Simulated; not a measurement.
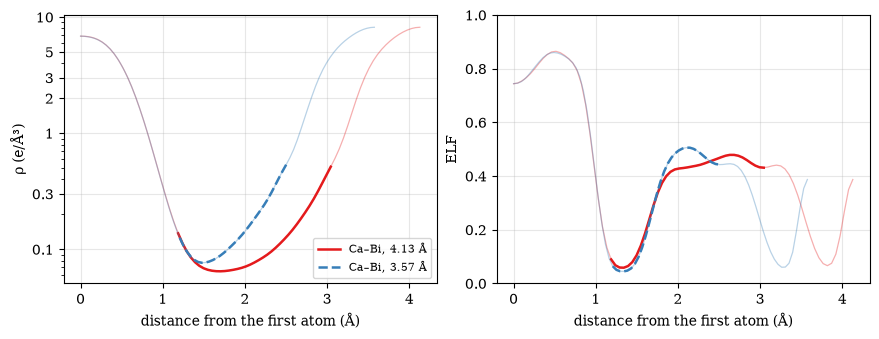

*Ca3Bi. Valence electron density and ELF along straight lines between neighbouring atoms. Thin, pale parts lie inside the atomic spheres.*

Space group Fm-3m; built by placing these elements on a known structure type.

Computed with DFT, PAW plane waves, r2SCAN, spin-orbit.

The density is the valence pseudo-density of a PAW calculation; it isn't the true density close to the nuclei.

**What can be read from the curves?**

Ca–Bi (4.13 Å): ρ is about 0.07 e/Å³ halfway, with its minimum of 0.06 e/Å³ about 1.7 Å from Ca; the ELF is about 0.45 at the midpoint and 0.05 at its lowest between the atoms: no shared electron pair shows on this line.
Ca–Bi (3.57 Å): ρ is about 0.1 e/Å³ halfway, with its minimum of 0.08 e/Å³ about 1.5 Å from Ca; the ELF peaks at about 0.50 in the valence shell of Bi, 1.5 Å from its nucleus, and drops to about 0.05 between the two atoms; no localised pair shows between them.

Time and hardware: the run behind this (4 atoms in its input) took 2 min on 2 threads of AMD EPYC 9R45 (Zen 5), with a peak memory of 1.2 GiB. The host was shared, so the time is rough. The program was a development build.
